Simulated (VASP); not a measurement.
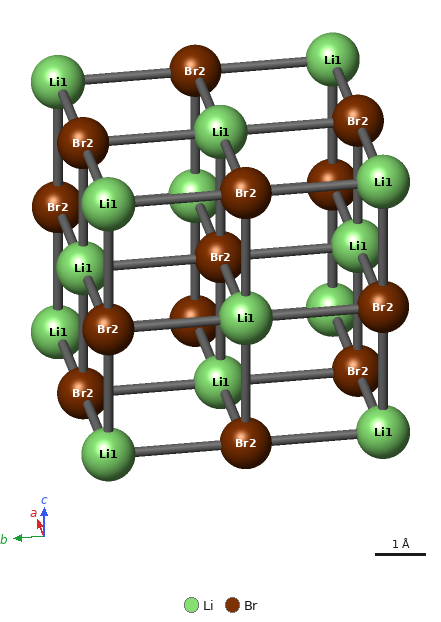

The input geometry (ball-and-stick view of the cell 4 times as large as that of the calculation, set on its symmetry axes, seen at an oblique angle; atoms are numbered from 1 in the order of the input). An atom can appear more than once, as a periodic image. Near neighbours in the periodic cell (some may lie outside the picture): Li has 6 Br at 2.85 Å; Br has 6 Li at 2.85 Å.

Single-point calculation of LiBr

- system: LiBr (Fm-3m, 2 atoms in the cell)
- method: DFT, plane waves, PAW, settings varied from a PBE run (VASP 6.6.1)

The structure was built on a prototype by a generator. The geometry comes from this level: r2SCAN (a point of a series of strains).

INCAR
```
ENCUT = 520.000000
SIGMA = 0.020000
EDIFF = 1.00e-07
GGA = PE
PREC = Accurate
IBRION = -1
ISIF = 2
ISMEAR = -1
NBANDS = 12
NSW = 0
LASPH = .TRUE.
LCHARG = .FALSE.
LWAVE = .FALSE.
LREAL = .FALSE.
LMAXMIX = 4
NELM = 77
```

KPOINTS
```
KPOINTS created by Atomic Simulation Environment
0
Gamma
12 12 12
0 0 0
```

POSCAR
```
Li Br
 1.0000000000000000
     0.0000000000000000    2.8491476453000000    2.8491476453000000
     2.8491476453000000    0.0000000000000000    2.8491476453000000
     2.8491476453000000    2.8491476453000000    0.0000000000000000
 Li  Br
   1   1
Cartesian
  0.0000000000000000  0.0000000000000000  0.0000000000000000
  2.8491476453000000  2.8491476453000000  2.8491476453000000
```

Machine: 1 CPU thread, shared host.

Launch command:
```bash
mpirun -np 1 vasp_std
```

OSZICAR
```
N       E                     dE             d eps       ncg     rms          rms(c)
DAV:   1     0.410337355863E+02    0.41034E+02   -0.37239E+03  1728   0.741E+02
DAV:   2    -0.393194858833E+01   -0.44966E+02   -0.43109E+02  2216   0.132E+02
DAV:   3    -0.657555868945E+01   -0.26436E+01   -0.26373E+01  2256   0.335E+01
DAV:   4    -0.665145793323E+01   -0.75899E-01   -0.75860E-01  2408   0.547E+00
DAV:   5    -0.665208494589E+01   -0.62701E-03   -0.62701E-03  2228   0.525E-01    0.188E+00
DAV:   6    -0.660765680063E+01    0.44428E-01   -0.87009E-02  2160   0.131E+00    0.113E+00
DAV:   7    -0.660998898022E+01   -0.23322E-02   -0.48423E-02  2468   0.108E+00    0.453E-01
DAV:   8    -0.661314659665E+01   -0.31576E-02   -0.54451E-03  2080   0.454E-01    0.690E-02
DAV:   9    -0.661314546148E+01    0.11352E-05   -0.16559E-04  2176   0.877E-02    0.339E-02
DAV:  10    -0.661318020475E+01   -0.34743E-04   -0.77407E-05  2088   0.548E-02    0.185E-02
DAV:  11    -0.661318588906E+01   -0.56843E-05   -0.87731E-06  2296   0.163E-02    0.282E-03
DAV:  12    -0.661318618383E+01   -0.29476E-06   -0.42533E-07  2076   0.446E-03    0.207E-03
DAV:  13    -0.661318574204E+01    0.44179E-06   -0.12948E-07  1548   0.186E-03    0.292E-04
DAV:  14    -0.661318583492E+01   -0.92881E-07   -0.52153E-09  1100   0.541E-04
   1 F= -.66131858E+01 E0= -.66131858E+01  d E =-.902158E-11
```

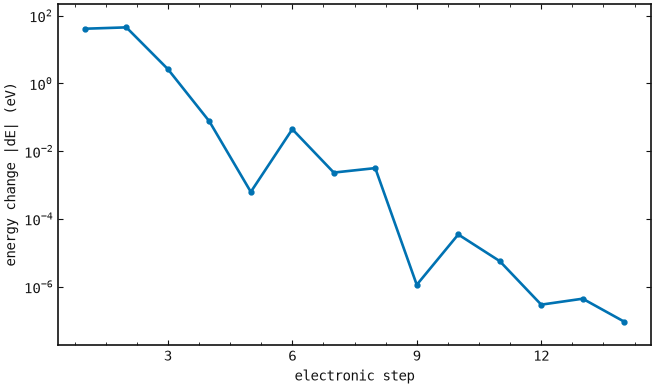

Convergence of the self-consistent field: energy change |dE| against the electronic step. It takes 14 electronic steps. The density is held fixed in the first few steps, and dE rises again when its update begins.

Parts of OUTCAR
```
k-points           NKPTS =     72   k-points in BZ     NKDIM =     72   number of bands    NBANDS=     12

   NELECT =      10.0000    total number of electrons

   dimension x,y,z NGX =    30 NGY =   30 NGZ =   30
   dimension x,y,z NGXF=    60 NGYF=   60 NGZF=   60

  energy-cutoff  :      520.00
  volume of cell :       46.26
      direct lattice vectors                 reciprocal lattice vectors
     0.000000000  2.849147645  2.849147645    -0.175491081  0.175491081  0.175491081
     2.849147645  0.000000000  2.849147645     0.175491081 -0.175491081  0.175491081
     2.849147645  2.849147645  0.000000000     0.175491081  0.175491081 -0.175491081

 k-points in reciprocal lattice and weights: KPOINTS created by Atomic Simulation Env
   0.00000000  0.00000000  0.00000000       0.001
   0.08333333  0.00000000  0.00000000       0.005
   0.16666667  0.00000000  0.00000000       0.005
   0.25000000  0.00000000  0.00000000       0.005
   0.33333333  0.00000000  0.00000000       0.005
   0.41666667  0.00000000  0.00000000       0.005
   0.50000000  0.00000000  0.00000000       0.002
   0.08333333  0.08333333  0.00000000       0.003
   0.16666667  0.08333333  0.00000000       0.014
   0.25000000  0.08333333  0.00000000       0.014
   0.33333333  0.08333333  0.00000000       0.014
   0.41666667  0.08333333  0.00000000       0.014
   0.50000000  0.08333333  0.00000000       0.014
  -0.41666667  0.08333333  0.00000000       0.014
  -0.33333333  0.08333333  0.00000000       0.014
  -0.25000000  0.08333333  0.00000000       0.014
  -0.16666667  0.08333333  0.00000000       0.014
  -0.08333333  0.08333333  0.00000000       0.007
   0.16666667  0.16666667  0.00000000       0.003
   0.25000000  0.16666667  0.00000000       0.014
   0.33333333  0.16666667  0.00000000       0.014
   0.41666667  0.16666667  0.00000000       0.014
   0.50000000  0.16666667  0.00000000       0.014
  -0.41666667  0.16666667  0.00000000       0.014
  -0.33333333  0.16666667  0.00000000       0.014
  -0.25000000  0.16666667  0.00000000       0.014
  -0.16666667  0.16666667  0.00000000       0.007
   0.25000000  0.25000000  0.00000000       0.003
   0.33333333  0.25000000  0.00000000       0.014
   0.41666667  0.25000000  0.00000000       0.014
   0.50000000  0.25000000  0.00000000       0.014
  -0.41666667  0.25000000  0.00000000       0.014
  -0.33333333  0.25000000  0.00000000       0.014
  -0.25000000  0.25000000  0.00000000       0.007
   0.33333333  0.33333333  0.00000000       0.003
   0.41666667  0.33333333  0.00000000       0.014
   0.50000000  0.33333333  0.00000000       0.014
  -0.41666667  0.33333333  0.00000000       0.014
  -0.33333333  0.33333333  0.00000000       0.007
   0.41666667  0.41666667  0.00000000       0.003
   0.50000000  0.41666667  0.00000000       0.014
  -0.41666667  0.41666667  0.00000000       0.007
   0.50000000  0.50000000  0.00000000       0.002
   0.25000000  0.16666667  0.08333333       0.014
   0.33333333  0.16666667  0.08333333       0.028
   0.41666667  0.16666667  0.08333333       0.028
   0.50000000  0.16666667  0.08333333       0.028
  -0.41666667  0.16666667  0.08333333       0.014
   0.33333333  0.25000000  0.08333333       0.014
   0.41666667  0.25000000  0.08333333       0.028
   0.50000000  0.25000000  0.08333333       0.028
  -0.41666667  0.25000000  0.08333333       0.028
  -0.33333333  0.25000000  0.08333333       0.028
  -0.25000000  0.25000000  0.08333333       0.028
  -0.16666667  0.25000000  0.08333333       0.014
   0.41666667  0.33333333  0.08333333       0.014
   0.50000000  0.33333333  0.08333333       0.028
  -0.41666667  0.33333333  0.08333333       0.028
  -0.33333333  0.33333333  0.08333333       0.028
  -0.25000000  0.33333333  0.08333333       0.014
   0.50000000  0.41666667  0.08333333       0.014
  -0.41666667  0.41666667  0.08333333       0.028
  -0.33333333  0.41666667  0.08333333       0.014
  -0.41666667  0.50000000  0.08333333       0.007
   0.50000000  0.33333333  0.16666667       0.014
  -0.41666667  0.33333333  0.16666667       0.028
  -0.33333333  0.33333333  0.16666667       0.014
  -0.41666667  0.41666667  0.16666667       0.014
  -0.33333333  0.41666667  0.16666667       0.028
  -0.25000000  0.41666667  0.16666667       0.014
  -0.33333333  0.50000000  0.16666667       0.007
  -0.25000000  0.50000000  0.25000000       0.003

 E-fermi :   0.0543

 k-point     1 :       0.0000    0.0000    0.0000
  band No.  band energies     occupation
      1     -44.9724      2.00000
      2     -13.4833      2.00000
      3      -0.3763      2.00000
      4      -0.3763      2.00000
      5      -0.3763      2.00000
      6       4.1527      0.00000
      7      10.0254      0.00000
      8      10.0254      0.00000
      9      10.0254      0.00000
     10      11.3833      0.00000
     11      11.3833      0.00000
     12      11.3834      0.00000

 k-point     2 :       0.0833    0.0000    0.0000
  band No.  band energies     occupation
      1     -44.9723      2.00000
      2     -13.4611      2.00000
      3      -0.6179      2.00000
      4      -0.3923      2.00000
      5      -0.3923      2.00000
      6       4.4010      0.00000
      7       9.5613      0.00000
      8       9.9861      0.00000
      9       9.9862      0.00000
     10      10.8585      0.00000
     11      10.8585      0.00000
     12      11.6321      0.00000

 k-point     3 :       0.1667    0.0000    0.0000
  band No.  band energies     occupation
      1     -44.9723      2.00000
      2     -13.3995      2.00000
      3      -1.1791      2.00000
      4      -0.4348      2.00000
      5      -0.4348      2.00000
      6       4.9197      0.00000
      7       9.0008      0.00000
      8       9.4006      0.00000
      9       9.4006      0.00000
     10      10.9890      0.00000
     11      10.9890      0.00000
     12      11.8919      0.00000

 k-point     4 :       0.2500    0.0000    0.0000
  band No.  band energies     occupation
      1     -44.9721      2.00000
      2     -13.3126      2.00000
      3      -1.8091      2.00000
      4      -0.4903      2.00000
      5      -0.4903      2.00000
      6       5.2886      0.00000
      7       8.6842      0.00000
      8       8.6842      0.00000
      9       8.9478      0.00000
     10      11.7103      0.00000
     11      11.7103      0.00000
     12      12.1259      0.00000

 k-point     5 :       0.3333    0.0000    0.0000
  band No.  band energies     occupation
      1     -44.9719      2.00000
      2     -13.2221      2.00000
      3      -2.3489      2.00000
      4      -0.5432      2.00000
      5      -0.5432      2.00000
      6       5.3302      0.00000
      7       8.1340      0.00000
      8       8.1341      0.00000
      9       9.4575      0.00000
     10      12.4178      0.00000
     11      12.7324      0.00000
     12      12.7324      0.00000

 [... the levels of 66 k-points are left out ...]

 k-point    72 :      -0.2500    0.5000    0.2500
  band No.  band energies     occupation
      1     -44.9716      2.00000
      2     -12.9922      2.00000
      3      -2.1610      2.00000
      4      -2.1610      2.00000
      5      -1.3317      2.00000
      6       7.2882      0.00000
      7       7.9657      0.00000
      8       8.7543      0.00000
      9       8.7543      0.00000
     10      12.9706      0.00000
     11      12.9706      0.00000
     12      16.0418      0.00000

  Total       -0.6084323     -0.6084323     -0.6084323      0.0000000      0.0000000      0.0000000
  in kB      -21.0740496    -21.0740496    -21.0740496      0.0000000      0.0000000      0.0000000
  external PRESSURE =     -21.0740496 kB  Pullay stress =       0.0000000 kB

 POSITION                                       TOTAL-FORCE (eV/Angst)
 -----------------------------------------------------------------------------------
      0.00000      0.00000      0.00000         0.000000     -0.000000      0.000000
      2.84915      2.84915      2.84915        -0.000000      0.000000     -0.000000
 -----------------------------------------------------------------------------------
    total drift:                               -0.000000     -0.000000      0.000000

  FREE ENERGIE OF THE ION-ELECTRON SYSTEM (eV)
  ---------------------------------------------------
  free  energy   TOTEN  =        -6.6131858349 eV

  energy  without entropy=       -6.6131858349  energy(sigma->0) =       -6.61318583
```

Summary

- outcome: converged
- space group (tolerance 0.01 Å): Fm-3m (225)
- electrons treated: 10
- free energy: −6.6132 eV
- Fermi energy: 0.054 eV
- band gap: 4.53 eV
- pressure: −2.11 GPa
- largest force (length of the vector): under 0.001 eV/Å
- wall time: 32 s
- peak memory: 0.19 GiB

Remarks

Settings chosen away from the usual ones: LMAXMIX = 4; NELM = 77.

Hardware: one MPI rank of Intel Xeon Platinum 8488C. The machine was shared with other jobs.
